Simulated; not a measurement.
**Geometry relaxation of BSiH₄ClF₂ (part 2 of 2)**

BSiH₄ClF₂; RKS B3LYP-D4/6-31G*. The input holds or restrains some coordinates. It belongs to a series of runs on one base structure; here: pulled along the bonds that form and break, towards end A.

Geometry of the input (Å):
```
B  0.0000  0.0000  0.0000
F  0.0000  0.0000  1.6700
Cl 1.6108  0.0000  -0.9300
F  -1.1431  0.0000  -0.6600
Si 0.4732  -2.0821  0.7095
H  -0.4416  -3.0308  0.0812
H  1.8470  -2.4197  0.3481
H  0.3219  -2.1489  2.1601
H  0.2364  -1.0402  1.6785
```

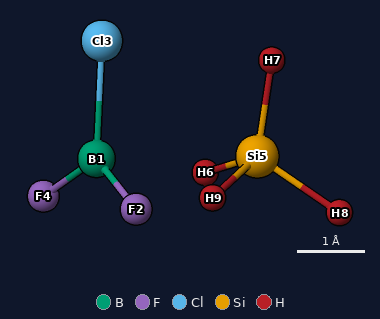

*The geometry at step 8 of the log (ball-and-stick view, seen at a tilt; atoms are numbered from 1 in the order of the input).*

**Trajectory as extended XYZ, continued**
```
9
Properties=species:S:1:pos:R:3:forces:R:3 step=3 energy=-26574.97741
B    -0.0282    0.2197    0.0428    1.0944  -2.2192   1.9983
F    -0.0688    0.3424    1.4996   -0.3160   2.5970  -3.4717
Cl    1.5834    0.0464   -0.9180   -1.4652   1.4877   0.7522
F    -1.1444    0.0336   -0.6470    0.5109   0.9242   0.6460
Si    0.5414   -2.3913    0.7688    0.2980  -0.5431   0.1559
H    -0.4699   -3.0661    0.0734   -1.3240  -0.7205  -0.4823
H     1.8829   -2.4396    0.3500    1.3306  -0.3642  -0.0272
H     0.3253   -2.1875    2.2043    0.2643  -2.4780   2.1357
H     0.2829   -1.2794    1.6835   -0.3930   1.3161  -1.7069
9
Properties=species:S:1:pos:R:3:forces:R:3 step=4 energy=-26575.79307
B    -0.0415    0.3133    0.0652    1.0891  -1.9325  -0.7002
F    -0.0937    0.4956    1.3818   -0.0279   1.6996  -0.8723
Cl    1.5566    0.0710   -0.9022   -1.3682   1.2921   0.8449
F    -1.1334    0.0467   -0.6355    0.2195   0.7420   0.4071
Si    0.5699   -2.5115    0.8145    0.2057  -0.7812   0.6939
H    -0.4952   -3.0717    0.0621   -0.9472  -0.2790  -0.4144
H     1.9075   -2.4432    0.3480    0.9923  -0.2147  -0.0795
H     0.3330   -2.2489    2.2491    0.3526  -2.8878   1.9067
H     0.3013   -1.3730    1.6744   -0.5159   2.3615  -1.7861
9
Properties=species:S:1:pos:R:3:forces:R:3 step=5 energy=-26577.11771
B    -0.0426    0.2981    0.0456    1.0388  -0.4698  -0.6050
F    -0.0959    0.6682    1.3090    0.0697   0.8094  -0.3068
Cl    1.5318    0.1507   -0.8972   -0.9924   0.5865   0.6639
F    -1.1435    0.0918   -0.6424   -0.1268   0.0836   0.1132
Si    0.5924   -2.6270    0.8927   -0.1540   0.4201   0.7969
H    -0.5319   -3.0679    0.0487    0.0299  -0.0542   0.0932
H     1.9466   -2.4583    0.3547    0.0580  -0.3527   0.1081
H     0.3626   -2.4168    2.3437    0.3969  -2.6207   1.0703
H     0.2851   -1.3605    1.6027   -0.3201   1.5979  -1.9338
9
Properties=species:S:1:pos:R:3:forces:R:3 step=6 energy=-26578.08810
B    -0.0377    0.3211    0.0328    0.6314   0.0257   0.0893
F    -0.0955    0.7715    1.2811    0.0895   0.4417  -0.6497
Cl    1.5126    0.1814   -0.8817   -0.5438   0.4022   0.3835
F    -1.1447    0.0884   -0.6358   -0.1766  -0.0321   0.0651
Si    0.5893   -2.6337    0.9361   -0.3696   1.1975   1.0152
H    -0.5230   -3.0759    0.0624    0.1779  -0.2389   0.1331
H     1.9445   -2.4876    0.3681   -0.0155  -0.5059   0.1203
H     0.3904   -2.5928    2.4122    0.3999  -2.1933   0.3983
H     0.2686   -1.2941    1.4822   -0.1932   0.9031  -1.5551
9
Properties=species:S:1:pos:R:3:forces:R:3 step=7 energy=-26578.82916
B    -0.0330    0.3478    0.0235    0.1268   0.3669   0.3172
F    -0.0957    0.8635    1.2505    0.0875   0.2110  -0.6823
Cl    1.4968    0.2178   -0.8718   -0.1123   0.2682   0.1155
F    -1.1473    0.0874   -0.6290   -0.0979  -0.0833   0.1002
Si    0.5739   -2.5919    0.9723   -0.2648   0.7783   1.0473
H    -0.5014   -3.1062    0.0847    0.1931  -0.2083   0.1479
H     1.9374   -2.5417    0.3888   -0.1060  -0.4233   0.1472
H     0.4224   -2.7783    2.4567    0.3243  -1.4146  -0.2732
H     0.2515   -1.2201    1.3818   -0.1506   0.5051  -0.9197
9
Properties=species:S:1:pos:R:3:forces:R:3 step=8 energy=-26579.29327
B     0.0105    0.3997    0.0086   -0.0605   0.3013   0.0696
F    -0.0169    0.9543    1.2113    0.0651   0.2704  -0.3389
Cl    1.5131    0.3158   -0.9253   -0.1057   0.1204   0.0877
F    -1.1224    0.0480   -0.5691    0.0164   0.0316  -0.0184
Si    0.5278   -2.5451    1.0144   -0.1982   0.0540   0.7586
H    -0.4551   -3.2318    0.1352    0.1069  -0.0349   0.0993
H     1.8884   -2.5217    0.4295   -0.0344  -0.1367   0.0730
H     0.4783   -2.9702    2.4501    0.1936  -0.5682  -0.3330
H     0.0808   -1.1707    1.3026    0.0169  -0.0379  -0.3979
9
Properties=species:S:1:pos:R:3:forces:R:3 step=9 energy=-26579.41489
B     0.0006    0.4087   -0.0182   -0.0098   0.5407  -0.2817
F    -0.0299    1.0011    1.1587   -0.0860   0.2581   0.0132
Cl    1.5084    0.3691   -0.9357    0.0004  -0.0366  -0.0072
F    -1.1217    0.0366   -0.6023    0.0094  -0.0791   0.0728
Si    0.5102   -2.5124    1.0748    0.1182  -0.5474   0.3010
H    -0.4508   -3.1892    0.1764   -0.0982   0.0336  -0.0316
H     1.8573   -2.5530    0.4672    0.0643   0.0160   0.0179
H     0.5152   -3.1635    2.4140    0.0213  -0.0581  -0.0961
H     0.1152   -1.1192    1.3226   -0.0196  -0.1272   0.0117
9
Properties=species:S:1:pos:R:3:forces:R:3 step=10 energy=-26579.43098
B    -0.0045    0.4030   -0.0347   -0.0027   0.4457  -0.1789
F    -0.0624    1.0002    1.1392   -0.0892   0.2913  -0.0525
Cl    1.5060    0.3980   -0.9438    0.0166  -0.0097  -0.0125
F    -1.1051   -0.0431   -0.6050   -0.0369  -0.0393   0.0300
Si    0.5163   -2.5039    1.0905    0.0976  -0.5051   0.1827
H    -0.4854   -3.0901    0.1726   -0.0628  -0.0048  -0.0319
H     1.8583   -2.5693    0.4697    0.0428  -0.0220   0.0230
H     0.4977   -3.2144    2.3965    0.0254  -0.0465  -0.0562
H     0.1838   -1.1021    1.3724    0.0093  -0.1097   0.0965
9
Properties=species:S:1:pos:R:3:forces:R:3 step=11 energy=-26579.45343
B    -0.0198    0.3887   -0.0695   -0.2152   0.4007  -0.1899
F    -0.1301    0.9977    1.0967   -0.0849   0.2101  -0.1851
Cl    1.4929    0.4703   -0.9692   -0.0295  -0.0382   0.0363
F    -1.0839   -0.1620   -0.6292    0.1873   0.0773   0.1426
Si    0.5285   -2.4885    1.1225   -0.0324  -0.5070   0.0048
H    -0.5442   -2.9074    0.1679    0.1852   0.0488   0.1530
H     1.8649   -2.6301    0.4898   -0.0513  -0.0173   0.0026
H     0.4652   -3.3198    2.3587   -0.0126   0.0731  -0.0851
H     0.3312   -1.0706    1.4897    0.0535  -0.2475   0.1209
9
Properties=species:S:1:pos:R:3:forces:R:3 step=12 energy=-26579.43687
B    -0.0377    0.4024   -0.0811    0.2167   0.0722   0.1776
F    -0.1385    0.9767    1.1011   -0.1001   0.4797  -0.1795
Cl    1.4993    0.3995   -0.9396   -0.0503   0.1371  -0.0718
F    -1.0903   -0.1697   -0.6157   -0.2168   0.0523  -0.1892
Si    0.5344   -2.4686    1.1133    0.1063  -0.5311   0.1142
H    -0.5257   -2.8770    0.1633   -0.0196  -0.0209  -0.0253
H     1.8655   -2.6181    0.4782    0.0102  -0.0173   0.0021
H     0.4587   -3.3026    2.3389    0.0016  -0.0299   0.0119
H     0.3389   -1.0646    1.4990    0.0520  -0.1420   0.1600
9
Properties=species:S:1:pos:R:3:forces:R:3 step=13 energy=-26579.44757
B    -0.0262    0.3919   -0.0759   -0.1310   0.3333  -0.0758
F    -0.1197    0.9741    1.1030   -0.0741   0.3543  -0.1007
Cl    1.4815    0.4479   -0.9766    0.0485   0.0031  -0.0324
F    -1.0982   -0.1433   -0.6237    0.0083   0.0048   0.0004
Si    0.5322   -2.4791    1.1219    0.1128  -0.5881   0.0761
H    -0.5149   -2.8992    0.1599   -0.0057   0.0059  -0.0017
H     1.8707   -2.6309    0.5011    0.0021  -0.0026   0.0055
H     0.4470   -3.3100    2.3509   -0.0020   0.0042  -0.0071
H     0.3322   -1.0731    1.4968    0.0411  -0.1149   0.1358
```

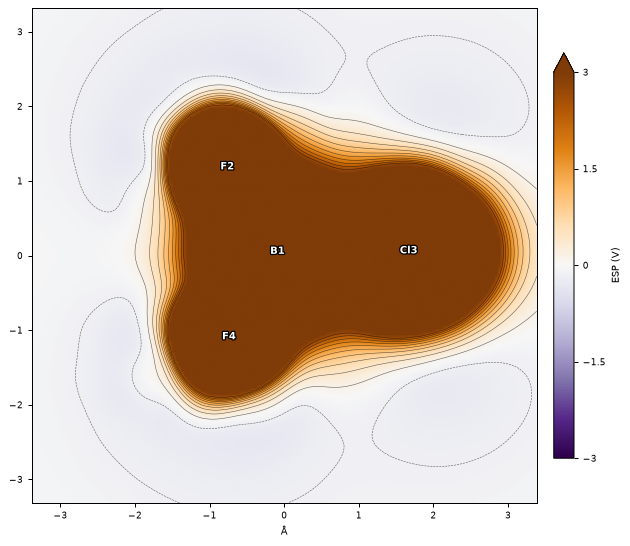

*Molecular electrostatic potential on the plane of atoms F2, B1 and F4.*

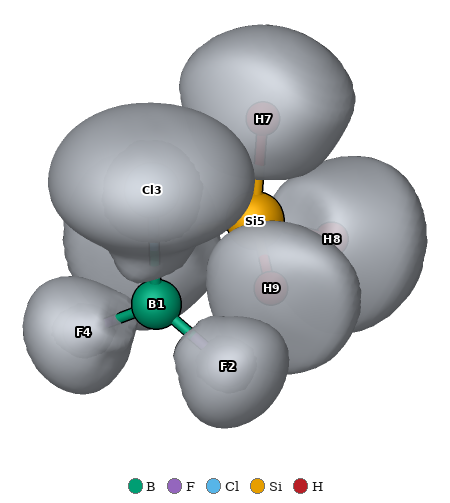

*Isosurface of the ELF at 0.75 (grey), seen at an oblique angle. Core shells and regions of very low density are left out.*

Along the contacts the grid gives the following. Si5···B1 (3.16 Å): the ELF peaks at about 0.85 between the atoms.

**Summary**

```json
{"quantity": "outcome", "value": "converged under the restraints of the input"}
{"quantity": "total energy", "value": "−26579.4478 eV"}
{"quantity": "mean-field energy", "value": "−26579.1474 eV"}
{"quantity": "largest force (length of the vector) at the end, held atoms and coordinates included", "value": "0.604 eV/Å"}
{"quantity": "hardware", "value": "2 threads of Intel Xeon @ 2.50GHz (Skylake/Cascade Lake), 32 GiB of memory available, shared host"}
{"quantity": "wall time", "value": "47 s (CPU time 87 s)"}
{"quantity": "peak memory", "value": "0.22 GiB"}
```
